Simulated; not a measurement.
## Electronic structure of H···C3H3O2 in real space

Input file:

```
crystal:
  periodic: [false, false, false]
  atoms:
    - {symbol: H, position_ang: [-0.401971, -2.206434, 0.712715]}
    - {symbol: O, position_ang: [-1.179283, -1.279959, 1.169139]}
    - {symbol: C, position_ang: [-0.324755, -0.748889, 0.393649]}
    - {symbol: C, position_ang: [-0.266976, 0.676675, 0.095207]}
    - {symbol: C, position_ang: [0.650970, 1.166128, -0.729178]}
    - {symbol: O, position_ang: [0.455557, -1.638344, -0.071601]}
    - {symbol: H, position_ang: [-1.009884, 1.296406, 0.582021]}
    - {symbol: H, position_ang: [1.377127, 0.509843, -1.196098]}
    - {symbol: H, position_ang: [0.699216, 2.224574, -0.955754]}
basis:
  gaussian: {orbitals: def2-TZVPP}
hamiltonian: {xc: pbe0, dispersion: d4}
output: {orbitals: {seedname: orbitals}}
```

Run with:

```sh
dft run in.yaml --threads 4 --pin off --events-out ev --progress --plain --max-ram 9574MiB
```

A transition-state structure; geometry: PBE0-D4/def2-TZVP.

All numbers below come from RKS PBE0-D4/def2-TZVPP.

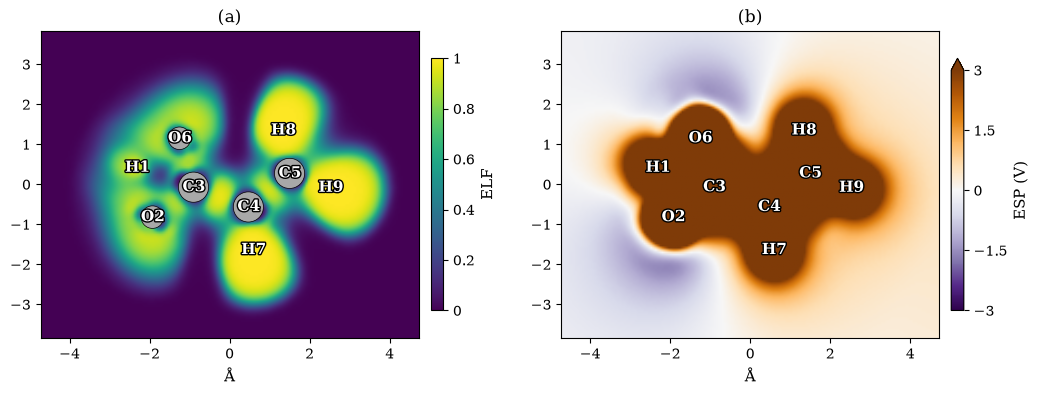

Figure 1. (a) ELF; (b) molecular electrostatic potential on the molecular plane. Grey discs cover the atomic cores in the ELF map.

> Interpret the plot.

- The plane passes through H, O and C nuclei.
- O2···H1 (1.29 Å): the ELF climbs to about 0.90 towards the hydrogen, whose own shell it is.
- C–O (1.27 Å): the ELF peaks at about 0.85 between the atoms: a short, strongly polar bond.
- C–C (1.33 Å): the ELF peaks at about 0.95 between the atoms; a short, multiple covalent bond.
- C–H (1.08 Å): the ELF climbs to about 1 towards the hydrogen: an ordinary covalent bond to hydrogen.
- C–C (1.46 Å): the ELF peaks at about 0.95 between the atoms, as expected for a covalent bond.
- The ELF also peaks beside O2 and O6, away from the bonds: lone-pair regions.
- Outside the dense part of the complex the potential is most negative (−1.6 V) near O2.

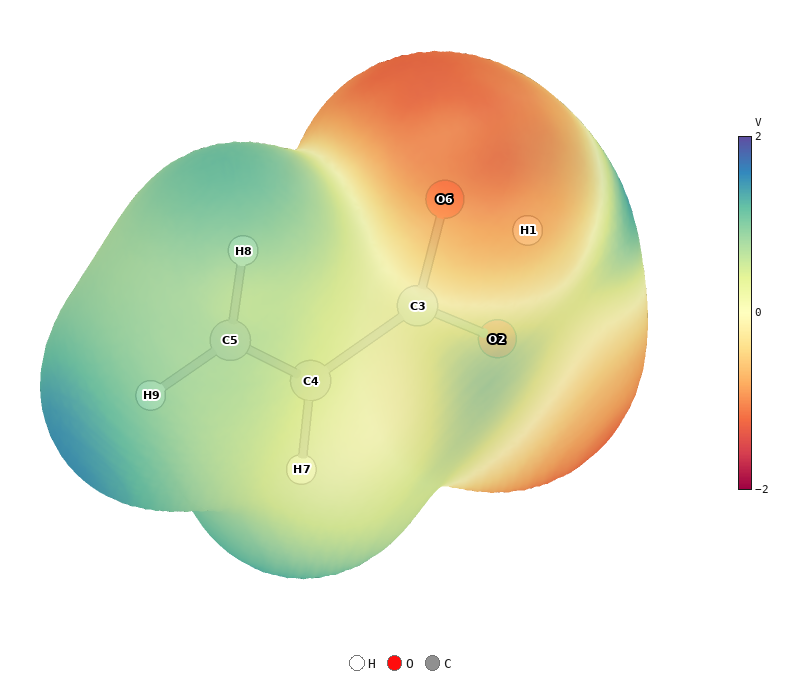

Figure 2. The molecular electrostatic potential painted on the density surface at 0.002 e/bohr³, seen at a tilt; the colour scale runs from red (negative) to blue (positive).

> Which sites attract a positive test charge, and which a negative one?

A positive charge is drawn to the negative regions and a negative charge to the positive ones. The most negative region (about −1.3 V) lies over O2, the most positive (about +1.5 V) over H1 and H9. O2 is a likely acceptor of a hydrogen bond.

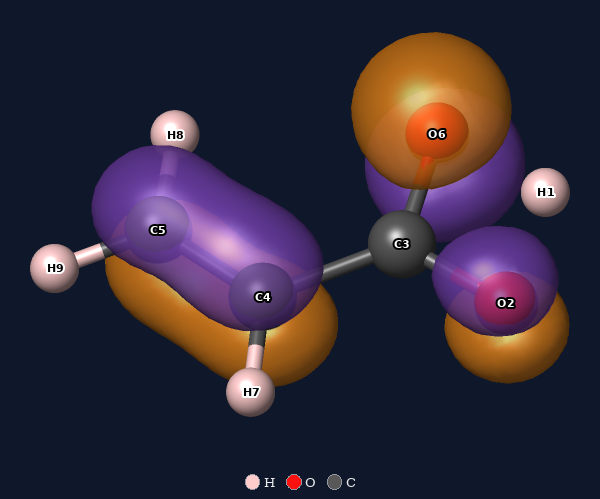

Figure 3. The HOMO−1 at ±0.15 Å⁻³ᐟ² (orange and purple are the two phases), seen at a tilt.

> Where does this orbital lie, and at what energy?

Its weight (Hirshfeld) is mainly on O6 (about 40 %), C4 (about 20 %), C5 (about 15 %), O2 (about 15 %) and C3 (about 5 %); it changes sign across the molecular plane (π type); π-bonding across O2–C3, C3–C4 and C4–C5. Its energy is −8.87 eV.

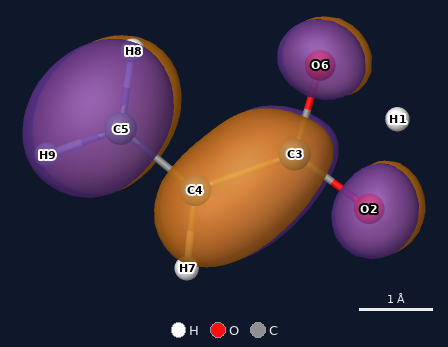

Figure 4. One frontier orbital at ±0.1 Å⁻³ᐟ² (orange and purple are the two phases), seen across its widest extent.

> Which orbital is it: HOMO or LUMO?

The LUMO, at −1.97 eV. By Hirshfeld shares it lies mainly on C5 (about 35 %), C4 (about 20 %), C3 (about 20 %), O2 (about 10 %) and O6 (about 5 %); it changes sign across the molecular plane (π type); π-bonding across C3–C4; π-antibonding (a node) across O2–C3, C3–O6 and C4–C5.

The PBE0-D4/def2-TZVPP run behind this (9 atoms in its input) took 1.8 s of wall time on 4 threads of Arm Neoverse V2. The host was shared, so the time is rough. The program was a development build.
